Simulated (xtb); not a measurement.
# C3H7CuN2Si (Cu(pzH)(SiH3)) at GFN2-xTB

Wanted: a geometry optimisation of C3H7CuN2Si (Cu(pzH)(SiH3)). 

The results are computed with xtb 6.7.1.

2 further runs of the same task are left out: 1 that didn't finish, 1 set aside as unsound or not needed.

### Step 1. Starting point

C3H7CuN2Si: 14 atoms, total charge 0, spin state singlet. SMILES: `[SiH3][Cu]<-[n]1ccc[nH]1`. Geometry: a GFN2-xTB relaxation, a rough one for these elements and not checked as a minimum. This is one conformer, not always the lowest. The run starts from this shape.

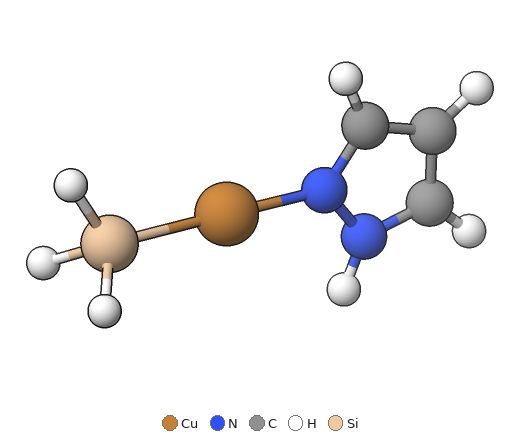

The structure, seen from a chosen angle (copper orange, nitrogen blue, carbon grey, hydrogen white, silicon light orange).

### Step 2. A structure relaxation at GFN2-xTB

Input file coord:

```
$coord
      0.102328669648      0.056842961829     -2.488429155430  cu
      0.041819639138      0.029328549454      1.146761401468  n
      1.919168057647      0.578123913307      2.719448174165  c
      1.113540016197      0.310500899537      5.217325960218  c
     -1.371506529470     -0.438359769129      5.056888212237  c
     -1.944773846636     -0.583755297158      2.586430352253  n
      3.739749103373      1.137237181800      2.028413124912  h
      2.203345072269      0.623269470424      6.889733580512  h
     -2.726421263565     -0.861412756649      6.498957115200  h
     -3.609320206251     -1.076425795109      1.795466585529  h
      0.129805287501      0.059620859232     -6.843189626062  si
      2.510161005863      0.704886741747     -8.194910723007  h
     -1.615640247510      1.786150235735     -8.215225278847  h
     -0.492235860943     -2.326007195018     -8.197688620410  h
$end
```

The run is started by

```console
$ xtb coord --gfn 2 --chrg 0 -o vtight > out.txt
```

What it wrote:

```text
* xtb version 6.7.1
   ID    Z sym.   atoms
    1   29 cu     1
    2    7 n      2, 6
    3    6 c      3-5
    4    1 h      7-10, 12-14
    5   14 si     11

           -------------------------------------------------
          |                Calculation Setup                |
           -------------------------------------------------

          program call               : xtb coord --gfn 2 --chrg 0 -o vtight
          coordinate file            : coord
          omp threads                :                     1

           -------------------------------------------------
          |                 G F N 2 - x T B                 |
           -------------------------------------------------

      * Hamiltonian:
        H0-scaling (s, p, d)           1.850000    2.230000    2.230000
        zeta-weighting                 0.500000
      * Dispersion:
        s8                             2.700000
        a1                             0.520000
        a2                             5.000000
        s9                             5.000000
      * Repulsion:
        kExp                           1.500000    1.000000
        rExp                           1.000000
      * Coulomb:
        alpha                          2.000000
        third order                    shell-resolved
        anisotropic                    true
        a3                             3.000000
        a5                             4.000000
        cn-shift                       1.200000
        cn-exp                         4.000000
        max-rad                        5.000000

          ...................................................
          :                      SETUP                      :
          :.................................................:
          :  # basis functions                  47          :
          :  # atomic orbitals                  45          :
          :  # shells                           23          :
          :  # electrons                        44          :
          :  max. iterations                   250          :
          :  Hamiltonian                  GFN2-xTB          :
          :  restarted?                      false          :
          :  GBSA solvation                  false          :
          :  PC potential                    false          :
          :  electronic temp.          300.0000000     K    :
          :  accuracy                    1.0000000          :
          :  -> integral cutoff          0.2500000E+02      :
          :  -> integral neglect         0.1000000E-07      :
          :  -> SCF convergence          0.1000000E-05 Eh   :
          :  -> wf. convergence          0.1000000E-03 e    :
          :  Broyden damping             0.4000000          :
          :  net charge                          0          :
          :  unpaired electrons                  0          :
          ...................................................

 iter      E             dE          RMSdq      gap      omega  full diag
   1    -21.5811941 -0.215812E+02  0.788E+00    4.99       0.0  T
   2    -21.6698245 -0.886304E-01  0.464E+00    3.11       1.0  T
   3    -21.6690088  0.815777E-03  0.201E+00    1.53       1.0  T
[... 11 lines of this table left out ...]
  15    -21.6839050 -0.250846E-09  0.821E-05    1.19     325.7  T

   *** convergence criteria satisfied after 15 iterations ***

         #    Occupation            Energy/Eh            Energy/eV
      -------------------------------------------------------------
         1        2.0000           -0.7552162             -20.5505
       ...           ...                  ...                  ...
        16        2.0000           -0.3579486              -9.7403
        17        2.0000           -0.3472298              -9.4486
        18        2.0000           -0.3439425              -9.3592
[... 8 lines of this table left out ...]
        27                         -0.0641617              -1.7459
       ...                                ...                  ...
        45                          0.7539108              20.5150
      -------------------------------------------------------------
                  HL-Gap            0.0437242 Eh            1.1898 eV
             Fermi-level           -0.2959859 Eh           -8.0542 eV

 SCC (total)                   0 d,  0 h,  0 min,  0.028 sec
 SCC setup                      ...        0 min,  0.000 sec (  0.613%)
 Dispersion                     ...        0 min,  0.000 sec (  0.453%)
 classical contributions        ...        0 min,  0.000 sec (  0.129%)
 integral evaluation            ...        0 min,  0.003 sec ( 11.768%)
 iterations                     ...        0 min,  0.016 sec ( 55.689%)
 molecular gradient             ...        0 min,  0.008 sec ( 30.358%)
 printout                       ...        0 min,  0.000 sec (  0.914%)

[... 3 lines left out ...]
         :: total energy             -21.443687148656 Eh    ::
[... 39 lines left out ...]
          :   energy convergence         0.1000000E-06 Eh   :
          :   grad. convergence          0.2000000E-03 Eh/α :
[... 26 lines left out ...]
 * total energy  :   -21.4436871 Eh     change       -0.2922462E-10 Eh
[... 17 lines left out ...]
 * total energy  :   -21.4436897 Eh     change       -0.2548061E-05 Eh
[... 17 lines left out ...]
 * total energy  :   -21.4436924 Eh     change       -0.2735043E-05 Eh
[... 17 lines left out ...]
 * total energy  :   -21.4436957 Eh     change       -0.3313681E-05 Eh
[... 18 lines left out ...]
 * total energy  :   -21.4436993 Eh     change       -0.3583440E-05 Eh
[... 17 lines left out ...]
 * total energy  :   -21.4437031 Eh     change       -0.3791536E-05 Eh
[... 17 lines left out ...]
 * total energy  :   -21.4437057 Eh     change       -0.2616281E-05 Eh
[... 17 lines left out ...]
 * total energy  :   -21.4437069 Eh     change       -0.1132993E-05 Eh
[... 17 lines left out ...]
 * total energy  :   -21.4437075 Eh     change       -0.6305902E-06 Eh
[... 16 lines left out ...]
 * total energy  :   -21.4437078 Eh     change       -0.2970855E-06 Eh
[... 15 lines left out ...]
 * total energy  :   -21.4437079 Eh     change       -0.1213993E-06 Eh
[... 15 lines left out ...]
 * total energy  :   -21.4437080 Eh     change       -0.5680517E-07 Eh
[... 4 lines left out ...]
   *** GEOMETRY OPTIMIZATION CONVERGED AFTER 12 ITERATIONS ***
[... 2 lines left out ...]
 total energy gain   :        -0.0000208 Eh       -0.0131 kcal/mol
[... 15 lines left out ...]
 final structure:
[... 41 lines left out ...]
          |                Final Singlepoint                |
[... 18 lines left out ...]
          :  -> SCF convergence          0.1000000E-05 Eh   :
          :  -> wf. convergence          0.1000000E-03 e    :
[... 10 lines left out ...]
   *** convergence criteria satisfied after 3 iterations ***
[... 25 lines left out ...]
         :::::::::::::::::::::::::::::::::::::::::::::::::::::
         ::                     SUMMARY                     ::
         :::::::::::::::::::::::::::::::::::::::::::::::::::::
         :: total energy             -21.443707975770 Eh    ::
         :: gradient norm              0.000042464331 Eh/a0 ::
         :: HOMO-LUMO gap              1.191723744278 eV    ::
         ::.................................................::
         :: SCC energy               -21.683917941594 Eh    ::
         :: -> isotropic ES            0.018320962694 Eh    ::
         :: -> anisotropic ES          0.009535784135 Eh    ::
         :: -> anisotropic XC         -0.013456978291 Eh    ::
         :: -> dispersion             -0.009945302497 Eh    ::
         :: repulsion energy           0.240209965824 Eh    ::
         :: add. restraining           0.000000000000 Eh    ::
         :: total charge               0.000000000017 e     ::
         :::::::::::::::::::::::::::::::::::::::::::::::::::::

           -------------------------------------------------
          |                Property Printout                |
           -------------------------------------------------

    * Orbital Energies and Occupations

         #    Occupation            Energy/Eh            Energy/eV
      -------------------------------------------------------------
         1        2.0000           -0.7551402             -20.5484
       ...           ...                  ...                  ...
        10        2.0000           -0.5265629             -14.3285
        11        2.0000           -0.5136567             -13.9773
        12        2.0000           -0.4930446             -13.4164
[... 20 lines of this table left out ...]
        33                          0.0524259               1.4266
       ...                                ...                  ...
        45                          0.7559487              20.5704
      -------------------------------------------------------------
                  HL-Gap            0.0437950 Eh            1.1917 eV
             Fermi-level           -0.2960132 Eh           -8.0549 eV

     #   Z          covCN         q      C6AA      α(0)
     1  29 cu       1.725    -0.129   151.600    28.036
     2   7 n        2.797    -0.028    21.777     6.931
     3   6 c        3.095     0.025    27.324     8.567
[... 10 lines of this table left out ...]
    14   1 h        0.910    -0.159     8.166     4.470

 Mol. C6AA /au·bohr⁶  :       3735.645464
 Mol. C8AA /au·bohr⁸  :     137930.547981
 Mol. α(0) /au        :        109.373635

Wiberg/Mayer (AO) data.
largest (>0.10) Wiberg bond orders for each atom

 ---------------------------------------------------------------------------
     #   Z sym  total        # sym  WBO       # sym  WBO       # sym  WBO
 ---------------------------------------------------------------------------
     1  29 cu   1.750 --    11 si   0.951     2 n    0.634
     2   7 n    3.476 --     3 c    1.438     6 n    1.177     1 cu   0.634
                             5 c    0.143
     3   6 c    3.973 --     2 n    1.438     4 c    1.392     7 h    0.964
                             6 n    0.102
     4   6 c    3.983 --     5 c    1.501     3 c    1.392     8 h    0.973
     5   6 c    3.958 --     4 c    1.501     6 n    1.299     9 h    0.967
                             2 n    0.143
     6   7 n    3.628 --     5 c    1.299     2 n    1.177    10 h    0.934
                             3 c    0.102
     7   1 h    0.996 --     3 c    0.964
     8   1 h    0.997 --     4 c    0.973
     9   1 h    0.996 --     5 c    0.967
    10   1 h    0.965 --     6 n    0.934
    11  14 si   3.742 --     1 cu   0.951    12 h    0.922    14 h    0.921
                            13 h    0.921
    12   1 h    0.975 --    11 si   0.922
    13   1 h    0.974 --    11 si   0.921
    14   1 h    0.974 --    11 si   0.921
 ---------------------------------------------------------------------------

Topologies differ in total number of bonds
Writing topology from bond orders to xtbtopo.mol

molecular dipole:
                 x           y           z       tot (Debye)
 q only:       -0.543      -0.183       3.385
   full:       -0.610      -0.209       4.366      11.217
molecular quadrupole (traceless):
                xx          xy          yy          xz          yz          zz
 q only:       10.821       1.848       5.128      -1.546      -0.302     -15.949
  q+dip:       15.032       3.041       5.648      -2.370      -0.506     -20.680
   full:       16.055       2.484       8.403      -2.412      -0.477     -24.458

           -------------------------------------------------
          |                Geometry Summary                 |
           -------------------------------------------------

      molecular mass/u    :      162.7327380
   center of mass at/Å    :        0.0337089       0.0098184      -0.4858315
  moments of inertia/u·Å² :        0.5843273E+02   0.7607824E+03   0.8140817E+03
rotational constants/cm⁻¹ :        0.2884964E+00   0.2215828E-01   0.2070754E-01

 * 14 selected distances

     #   Z          #   Z                                           value/Å
     1  29 cu       2   7 n                                       1.9239063
     2   7 n        3   6 c                                       1.3281058
     3   6 c        4   6 c                                       1.3962250
     4   6 c        5   6 c                                       1.3759751
     2   7 n        6   7 n                                       1.3385701
     5   6 c        6   7 n                                       1.3440368
     3   6 c        7   1 h                                       1.0723662
     4   6 c        8   1 h                                       1.0694123
     5   6 c        9   1 h                                       1.0706383
     6   7 n       10   1 h                                       1.0095251 (min)
     1  29 cu      11  14 si                                      2.3048482 (max)
    11  14 si      12   1 h                                       1.4870768
    11  14 si      13   1 h                                       1.4886760
    11  14 si      14   1 h                                       1.4886396

 * 8 distinct bonds (by element types)

   Z      Z             #   av. dist./Å        max./Å        min./Å
   1 H    6 C           3     1.0708056     1.0723662     1.0694123
   6 C    6 C           2     1.3861000     1.3962250     1.3759751
   1 H    7 N           1     1.0095251     1.0095251     1.0095251
[... 4 lines of this table left out ...]
  14 Si  29 Cu          1     2.3048482     2.3048482     2.3048482

optimized geometry written to: xtbopt.coord

           -------------------------------------------------
          | TOTAL ENERGY              -21.443707975770 Eh   |
          | GRADIENT NORM               0.000042464331 Eh/α |
          | HOMO-LUMO GAP               1.191723744278 eV   |
           -------------------------------------------------

------------------------------------------------------------------------
------------------------------------------------------------------------
 total:
 * wall-time:     0 d,  0 h,  0 min,  0.501 sec
 *  cpu-time:     0 d,  0 h,  0 min,  0.307 sec
 * ratio c/w:     0.613 speedup
 SCF:
 * wall-time:     0 d,  0 h,  0 min,  0.028 sec
 *  cpu-time:     0 d,  0 h,  0 min,  0.028 sec
 * ratio c/w:     0.993 speedup
 ANC optimizer:
 * wall-time:     0 d,  0 h,  0 min,  0.451 sec
 *  cpu-time:     0 d,  0 h,  0 min,  0.257 sec
 * ratio c/w:     0.570 speedup
```

Standard error:

```text
normal termination of xtb
```

Wall time 0.59 s (1 thread of Intel Xeon at 2.50GHz (Skylake/Cascade Lake), shared host).

The path in brief:

```tsv
step	energy from the first frame kept (eV)
0	0.0000
1	-0.0001
2	-0.0001
3	-0.0002
4	-0.0003
5	-0.0004
6	-0.0005
7	-0.0005
8	-0.0006
9	-0.0006
10	-0.0006
11	-0.0006
```

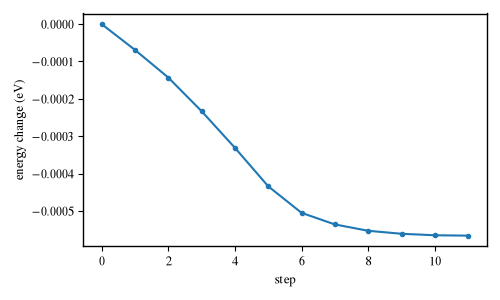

Energy along the run.

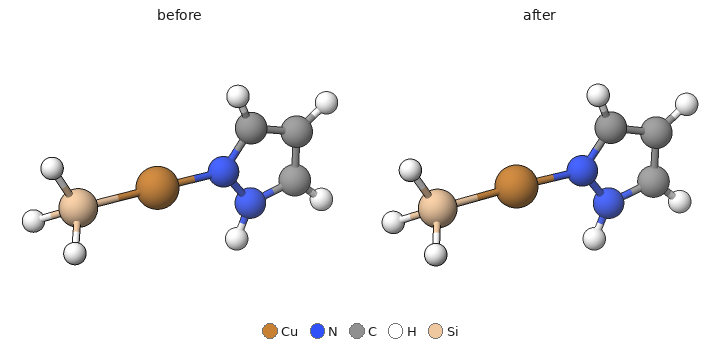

Before and after, at one scale.

After the run. Bond lengths: Cu1–N2 1.924 Å, N2–C3 1.328 Å, C3–C4 1.396 Å, C4–C5 1.376 Å, N2–N6 1.339 Å, C5–N6 1.344 Å, Cu1–Si11 2.305 Å, C3–H7 1.072 Å, C4–H8 1.069 Å, C5–H9 1.071 Å, N6–H10 1.010 Å, Si11–H12 1.487 Å, Si11–H13 1.489 Å, Si11–H14 1.489 Å. Some angles: Cu1–N2–C3 128.6°, Cu1–N2–N6 124.9°, C3–N2–N6 106.5°, N2–Cu1–Si11 177.8°, N2–C3–C4 110.0°, C3–C4–C5 105.2°, C4–C5–N6 107.0°, N2–N6–C5 111.3°, N2–C3–H7 121.3°, C4–C3–H7 128.7°.

### Step 3. Summary of results

At GFN2-xTB:

```
                      quantity          value
       total energy at the end   -21.44371 Eh
                 dipole moment        11.22 D
                   HOMO energy       -8.65 eV
                   LUMO energy       -7.46 eV
                 HOMO–LUMO gap        1.19 eV
             dispersion energy  -26.11 kJ/mol
mean polarisability (D4 model)    109.4 bohr³
```

In words: At the final geometry: Bond lengths: Cu1–N2 1.924 Å, N2–C3 1.328 Å, C3–C4 1.396 Å, C4–C5 1.376 Å, N2–N6 1.339 Å, C5–N6 1.344 Å, Cu1–Si11 2.305 Å, C3–H7 1.072 Å, C4–H8 1.069 Å, C5–H9 1.071 Å, N6–H10 1.010 Å, Si11–H12 1.487 Å, Si11–H13 1.489 Å, Si11–H14 1.489 Å. Some angles: Cu1–N2–C3 128.6°, Cu1–N2–N6 124.9°, C3–N2–N6 106.5°, N2–Cu1–Si11 177.8°, N2–C3–C4 110.0°, C3–C4–C5 105.2°, C4–C5–N6 107.0°, N2–N6–C5 111.3°, N2–C3–H7 121.3°, C4–C3–H7 128.7°. The optimisation took 12 steps and changed the energy by -0.001 eV. Mulliken charges run from -0.16 on H13 to +0.27 on Si11.
